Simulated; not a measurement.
# Geometry relaxation of GeH2ClO

The run: geometry relaxation of GeH2ClO, multiplicity 2. Method and program: r2SCAN/def2-SVP, UKS.

Figures and captions count atoms from 1; the log counts them from 0 in places.

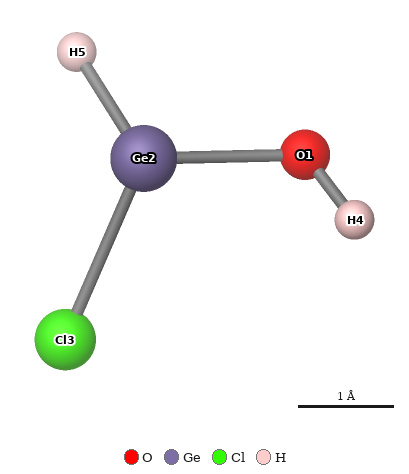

The starting structure (ball-and-stick view, seen on its broad side; atoms are numbered from 1 in the order of the input). Sticks mark near contacts. Bond lengths as drawn: Cl–Ge 2.14 Å, Ge–H 1.52 Å, Ge–O 1.75 Å and H–O 0.96 Å.

The input
```yaml
crystal:
  periodic: [false, false, false]
  atoms:
    - {symbol: O, position_ang: [-0.161000, 1.291000, -0.614200]}
    - {symbol: Ge, position_ang: [-0.065400, -0.148800, 0.378900]}
    - {symbol: Cl, position_ang: [-1.252400, -1.700600, -0.487400]}
    - {symbol: H, position_ang: [0.126400, 1.152000, -1.521000]}
    - {symbol: H, position_ang: [-0.554000, 0.204900, 1.775700]}
basis:
  gaussian: {orbitals: def2-SVP}
magnetization: {spin_polarized: true, initial_magnetization: 1}
hamiltonian: {xc: {name: r2SCAN}}
relax: {}
```

Machine: 1 thread of Arm Neoverse V2, 24 GiB of memory available, shared host.

Launch command:
```bash
dft run run.yaml --threads 1 --pin off --max-ram 3480MiB --events-out events.jsonl --progress --plain --runs-dir runs
```

What the program printed
```
The last accepted step is kept in runs//last_step.txt (removed where the run ends without a failure and the disk answers)
Functional definition: r2SCAN
  name "r2SCAN"
  parameter k0 = 0.174
  parameter k1 = 0.065
  parameter a1 = 4.9479
  exchange = r2scan_x(k0 = k0, k1 = k1, a1 = a1)
  correlation = r2scan_c
805 factors; their error is unknown
mean field evaluation 1: about -71101.7095 eV, gradient 3.7e1 eV
mean field evaluation 2: about -71056.3191 eV, gradient 1.0e2 eV
mean field evaluation 4: about -71106.4477 eV, gradient 5.6e0 eV
mean field evaluation 8: about -71106.5433 eV, gradient 7.6e-2 eV
mean field evaluation 16: about -71106.5433 eV, gradient 3.8e-5 eV
mean field -71106.54331301 eV, -2613.1172690070 hartree, gradient 3.8e-5 eV, S^2 0.752641; 0 other end points of the search recorded, 0 dependent functions left out
the calculation of the forces begins
reference -71106.54332185 eV, -2613.1172693320 hartree; 30, 29 occupied and 44, 45 virtual orbitals, 805 factors
relax step   1: F+E_penalty+E_count = -71106.54331301 eV  Δ(F+E_penalty+E_count) = +0.000e0 eV  max|allowed force component| = 1.158e0 eV/Å  Δτ_max = 0.0000 Å  (30 SCF iters, accepted)
these checks for a lower state are left out or cut short: starts, cluster_reference, orbital_swaps, neighbouring_geometries, increment
805 factors; their error is unknown
mean field -71106.60375541 eV, -2613.1194902240 hartree, gradient 1.0e-5 eV, S^2 0.753315; 0 other end points of the search recorded, 0 dependent functions left out
the calculation of the forces begins
reference -71106.60376418 eV, -2613.1194905465 hartree; 30, 29 occupied and 44, 45 virtual orbitals, 805 factors
relax step   2: F+E_penalty+E_count = -71106.60375541 eV  Δ(F+E_penalty+E_count) = -6.044e-2 eV  max|allowed force component| = 2.785e-1 eV/Å  Δτ_max = 0.1112 Å  (35 SCF iters, accepted)
these checks for a lower state are left out or cut short: starts, cluster_reference, orbital_swaps, neighbouring_geometries, increment
805 factors; their error is unknown
mean field -71106.61563561 eV, -2613.1199268137 hartree, gradient 1.8e-5 eV, S^2 0.753348; 0 other end points of the search recorded, 0 dependent functions left out
the calculation of the forces begins
reference -71106.61564446 eV, -2613.1199271385 hartree; 30, 29 occupied and 44, 45 virtual orbitals, 805 factors
relax step   3: F+E_penalty+E_count = -71106.61563561 eV  Δ(F+E_penalty+E_count) = -1.188e-2 eV  max|allowed force component| = 3.521e-1 eV/Å  Δτ_max = 0.0706 Å  (34 SCF iters, accepted)
these checks for a lower state are left out or cut short: starts, cluster_reference, orbital_swaps, neighbouring_geometries, increment
805 factors; their error is unknown
mean field evaluation 32: about -71106.6667 eV, gradient 4.8e-3 eV
mean field -71106.61754461 eV, -2613.1199969681 hartree, gradient 2.1e-5 eV, S^2 0.753320; 0 other end points of the search recorded, 0 dependent functions left out
the calculation of the forces begins
reference -71106.61755344 eV, -2613.1199972924 hartree; 30, 29 occupied and 44, 45 virtual orbitals, 805 factors
relax step   4: F+E_penalty+E_count = -71106.61754461 eV  Δ(F+E_penalty+E_count) = -1.909e-3 eV  max|allowed force component| = 1.496e-1 eV/Å  Δτ_max = 0.0182 Å  (34 SCF iters, accepted)
these checks for a lower state are left out or cut short: starts, cluster_reference, orbital_swaps, neighbouring_geometries, increment
805 factors; their error is unknown
mean field -71106.61788264 eV, -2613.1200093904 hartree, gradient 2.1e-5 eV, S^2 0.753345; 0 other end points of the search recorded, 0 dependent functions left out
the calculation of the forces begins
reference -71106.61789148 eV, -2613.1200097151 hartree; 30, 29 occupied and 44, 45 virtual orbitals, 805 factors
relax step   5: F+E_penalty+E_count = -71106.61788264 eV  Δ(F+E_penalty+E_count) = -3.380e-4 eV  max|allowed force component| = 5.976e-2 eV/Å  Δτ_max = 0.0093 Å  (33 SCF iters, accepted)
these checks for a lower state are left out or cut short: starts, cluster_reference, orbital_swaps, neighbouring_geometries, increment
805 factors; their error is unknown
mean field -71106.61848196 eV, -2613.1200314148 hartree, gradient 2.1e-5 eV, S^2 0.753354; 0 other end points of the search recorded, 0 dependent functions left out
the calculation of the forces begins
reference -71106.61849078 eV, -2613.1200317392 hartree; 30, 29 occupied and 44, 45 virtual orbitals, 805 factors
relax step   6: F+E_penalty+E_count = -71106.61848196 eV  Δ(F+E_penalty+E_count) = -5.993e-4 eV  max|allowed force component| = 1.933e-2 eV/Å  Δτ_max = 0.0090 Å  (34 SCF iters, accepted)
these checks for a lower state are left out or cut short: starts, cluster_reference, orbital_swaps, neighbouring_geometries, increment
805 factors; their error is unknown
mean field -71106.61887732 eV, -2613.1200459442 hartree, gradient 1.9e-5 eV, S^2 0.753450; 0 other end points of the search recorded, 0 dependent functions left out
the calculation of the forces begins
reference -71106.61888616 eV, -2613.1200462688 hartree; 30, 29 occupied and 44, 45 virtual orbitals, 805 factors
relax step   7: F+E_penalty+E_count = -71106.61887732 eV  Δ(F+E_penalty+E_count) = -3.954e-4 eV  max|allowed force component| = 1.010e-1 eV/Å  Δτ_max = 0.0249 Å  (34 SCF iters, accepted)
these checks for a lower state are left out or cut short: starts, cluster_reference, orbital_swaps, neighbouring_geometries, increment
805 factors; their error is unknown
mean field evaluation 64: about -71106.6193 eV, gradient 2.1e-5 eV
mean field -71106.61933303 eV, -2613.1200626911 hartree, gradient 2.1e-5 eV, S^2 0.753427; 0 other end points of the search recorded, 0 dependent functions left out
the calculation of the forces begins
reference -71106.61934186 eV, -2613.1200630155 hartree; 30, 29 occupied and 44, 45 virtual orbitals, 805 factors
relax step   8: F+E_penalty+E_count = -71106.61933303 eV  Δ(F+E_penalty+E_count) = -4.557e-4 eV  max|allowed force component| = 1.655e-2 eV/Å  Δτ_max = 0.0109 Å  (34 SCF iters, accepted)
these checks for a lower state are left out or cut short: starts, cluster_reference, orbital_swaps, neighbouring_geometries, increment
805 factors; their error is unknown
mean field -71106.61932708 eV, -2613.1200624725 hartree, gradient 2.0e-5 eV, S^2 0.753441; 0 other end points of the search recorded, 0 dependent functions left out
the calculation of the forces begins
reference -71106.61933591 eV, -2613.1200627971 hartree; 30, 29 occupied and 44, 45 virtual orbitals, 805 factors
relax step   9: F+E_penalty+E_count = -71106.61932708 eV  Δ(F+E_penalty+E_count) = +5.950e-6 eV  max|allowed force component| = 1.313e-2 eV/Å  Δτ_max = 0.0084 Å  (34 SCF iters, rejected (line search))
these checks for a lower state are left out or cut short: starts, cluster_reference, orbital_swaps, neighbouring_geometries, increment
805 factors; their error is unknown
mean field -71106.61937286 eV, -2613.1200641550 hartree, gradient 2.3e-5 eV, S^2 0.753430; 0 other end points of the search recorded, 0 dependent functions left out
the calculation of the forces begins
reference -71106.61938169 eV, -2613.1200644794 hartree; 30, 29 occupied and 44, 45 virtual orbitals, 805 factors
relax step  10: F+E_penalty+E_count = -71106.61937286 eV  Δ(F+E_penalty+E_count) = -3.983e-5 eV  max|allowed force component| = 6.116e-3 eV/Å  Δτ_max = 0.0042 Å  (27 SCF iters, accepted)
805 factors; their error is unknown
mean field evaluation 96: about -71106.6194 eV, gradient 3.5e-5 eV
```

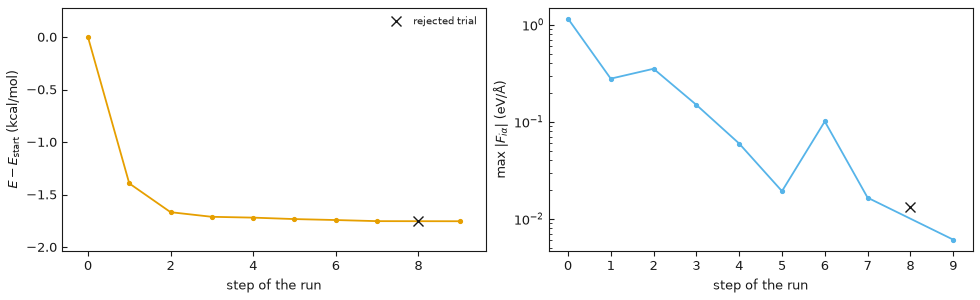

Progress of the relaxation, step by step (the first geometry is step 0 here and step 1 in the log).

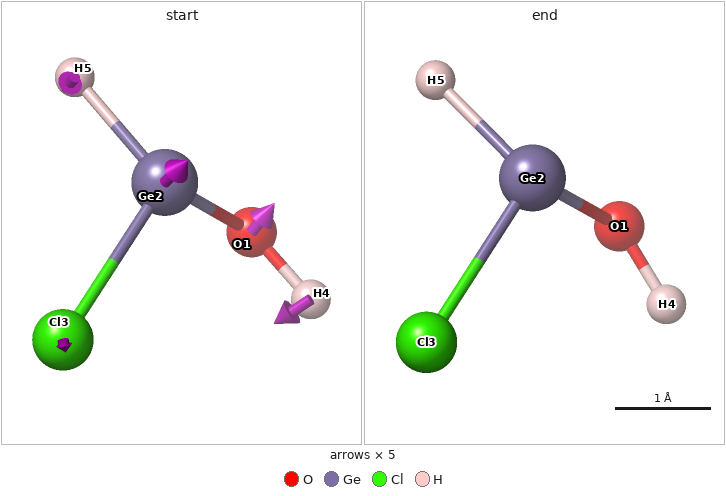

Before (left) and after (right) the relaxation, at one scale (ball-and-stick view, seen at a tilt). The pink arrows give the displacements, magnified 5 times. The largest move after the best rigid fit is that of H4, 0.099 Å. Largest moves by element: H 0.099 Å, Ge 0.096 Å, O 0.083 Å, Cl 0.028 Å. Among the contacts that change: Ge2–Cl3 2.137 → 2.190 Å, Ge2–H5 1.521 → 1.556 Å, O1–Ge2 1.752 → 1.781 Å, O1–H4 0.961 → 0.968 Å. Among the angles that change: O1–Ge2–H5 108.2° → 103.4°, Cl3–Ge2–H5 111.3° → 108.2°. The energy falls by 1.75 kcal/mol in 9 geometry steps. The largest force component goes from 1.2 to 0.0061 eV/Å. The line search rejected the trial step at point 8 (counted from 0) and went back. (Atoms are counted from 1 in the order of the input.)

```
mean field -71106.61937286 eV, -2613.1200641550 hartree, gradient 2.3e-5 eV, S^2 0.753430; 1 other end points of the search recorded, 0 dependent functions left out
the calculation of the forces begins
reference -71106.61938169 eV, -2613.1200644794 hartree; 30, 29 occupied and 44, 45 virtual orbitals, 805 factors
Total energy: -71106.61938169 eV, -2613.1200644794 hartree
Atom 0 at    -0.085566     1.300886    -0.583239 Å, force     0.002605    -0.002656    -0.002029 eV/Å
Atom 1 at     0.023333    -0.179658     0.400366 Å, force    -0.003510     0.003848     0.006116 eV/Å
Atom 2 at    -1.262029    -1.699843    -0.512508 Å, force     0.000507     0.000213    -0.000540 eV/Å
Atom 3 at     0.027888     1.135458    -1.530571 Å, force    -0.002130     0.000695     0.002127 eV/Å
Atom 4 at    -0.610026     0.241657     1.757951 Å, force     0.002528    -0.002101    -0.005674 eV/Å
Dipole moment:     0.262529     0.077735    -0.039987 e Å
```

Trajectory as extended XYZ (Å, eV, eV/Å), 10 frames, from step=1 to step=10
```
5
Properties=species:S:1:pos:R:3:forces:R:3 step=1 energy=-71106.54331
O    -0.1610    1.2910   -0.6142   -0.2499   0.7356   0.0133
Ge   -0.0654   -0.1488    0.3789    1.1583  -0.3807   0.2241
Cl   -1.2524   -1.7006   -0.4874   -0.5617  -0.5301  -0.2749
H     0.1264    1.1520   -1.5210    0.0439  -0.0624  -0.2954
H    -0.5540    0.2049    1.7757   -0.3906   0.2377   0.3328
5
Properties=species:S:1:pos:R:3:forces:R:3 step=2 energy=-71106.60376
O    -0.1582    1.2873   -0.5933    0.1162   0.2785  -0.1420
Ge    0.0420   -0.1777    0.3767   -0.1961  -0.1635   0.2452
Cl   -1.2797   -1.6986   -0.4651    0.0140  -0.1521  -0.0852
H     0.0993    1.1709   -1.5181   -0.0431   0.0179  -0.0675
H    -0.6098    0.2166    1.7318    0.1090   0.0192   0.0496
5
Properties=species:S:1:pos:R:3:forces:R:3 step=3 energy=-71106.61564
O    -0.0938    1.3134   -0.5805    0.0119  -0.0655  -0.3521
Ge    0.0153   -0.1808    0.3799    0.0243  -0.0265   0.1519
Cl   -1.2735   -1.7266   -0.4800   -0.0120   0.0214  -0.0630
H     0.0570    1.1637   -1.5311   -0.0521   0.0634   0.2716
H    -0.6114    0.2288    1.7438    0.0278   0.0071  -0.0084
5
Properties=species:S:1:pos:R:3:forces:R:3 step=4 energy=-71106.61755
O    -0.1099    1.3078   -0.5867    0.0223  -0.0199  -0.1496
Ge    0.0149   -0.1791    0.3835    0.0205  -0.0206   0.0756
Cl   -1.2733   -1.7203   -0.4842   -0.0096  -0.0022  -0.0427
H     0.0674    1.1617   -1.5298   -0.0415   0.0253   0.1130
H    -0.6055    0.2283    1.7492    0.0083   0.0174   0.0037
5
Properties=species:S:1:pos:R:3:forces:R:3 step=5 energy=-71106.61788
O    -0.1043    1.3005   -0.5875   -0.0113   0.0598  -0.0141
Ge    0.0163   -0.1822    0.3869    0.0197  -0.0350   0.0507
Cl   -1.2728   -1.7209   -0.4852   -0.0080  -0.0032  -0.0340
H     0.0616    1.1687   -1.5319   -0.0095  -0.0357   0.0019
H    -0.6072    0.2324    1.7497    0.0090   0.0141  -0.0045
5
Properties=species:S:1:pos:R:3:forces:R:3 step=6 energy=-71106.61848
O    -0.1042    1.3023   -0.5870   -0.0001   0.0139  -0.0024
Ge    0.0168   -0.1813    0.3895    0.0093  -0.0135   0.0156
Cl   -1.2713   -1.7175   -0.4917    0.0023   0.0086  -0.0183
H     0.0580    1.1606   -1.5308   -0.0124  -0.0193   0.0035
H    -0.6058    0.2345    1.7520    0.0009   0.0103   0.0016
5
Properties=species:S:1:pos:R:3:forces:R:3 step=7 energy=-71106.61888
O    -0.0908    1.2998   -0.5843   -0.0020   0.0157  -0.0028
Ge    0.0208   -0.1826    0.3949   -0.0195   0.0314   0.1010
Cl   -1.2650   -1.7075   -0.5068   -0.0103  -0.0048  -0.0119
H     0.0376    1.1464   -1.5315   -0.0042  -0.0134  -0.0021
H    -0.6090    0.2424    1.7597    0.0360  -0.0288  -0.0843
5
Properties=species:S:1:pos:R:3:forces:R:3 step=8 energy=-71106.61933
O    -0.0885    1.3011   -0.5835    0.0051  -0.0079  -0.0080
Ge    0.0221   -0.1801    0.3991   -0.0058   0.0092   0.0147
Cl   -1.2630   -1.7021   -0.5117    0.0015   0.0041   0.0014
H     0.0316    1.1374   -1.5304   -0.0052   0.0020   0.0084
H    -0.6086    0.2421    1.7584    0.0044  -0.0074  -0.0165
5
Properties=species:S:1:pos:R:3:forces:R:3 step=9 energy=-71106.61933 accepted=F
O    -0.0802    1.2999   -0.5829   -0.0078   0.0026   0.0112
Ge    0.0234   -0.1809    0.4013    0.0049   0.0105  -0.0029
Cl   -1.2615   -1.7009   -0.5121   -0.0030   0.0014  -0.0030
H     0.0238    1.1380   -1.5318    0.0036  -0.0131   0.0010
H    -0.6118    0.2424    1.7575    0.0023  -0.0013  -0.0063
5
Properties=species:S:1:pos:R:3:forces:R:3 step=10 energy=-71106.61937
O    -0.0856    1.3009   -0.5832    0.0026  -0.0027  -0.0020
Ge    0.0233   -0.1797    0.4004   -0.0035   0.0038   0.0061
Cl   -1.2620   -1.6998   -0.5125    0.0005   0.0002  -0.0005
H     0.0279    1.1355   -1.5306   -0.0021   0.0007   0.0021
H    -0.6100    0.2417    1.7580    0.0025  -0.0021  -0.0057
```

Results in brief

```csv
quantity,value
outcome,converged
total energy,−2613.120064 hartree
basis functions,74
largest force,0.008 eV/Å
⟨S²⟩,0.753
SCF solution under orbital rotations,stable
dipole moment,1.33 D
wall time,65 s
peak memory,0.18 GiB
```
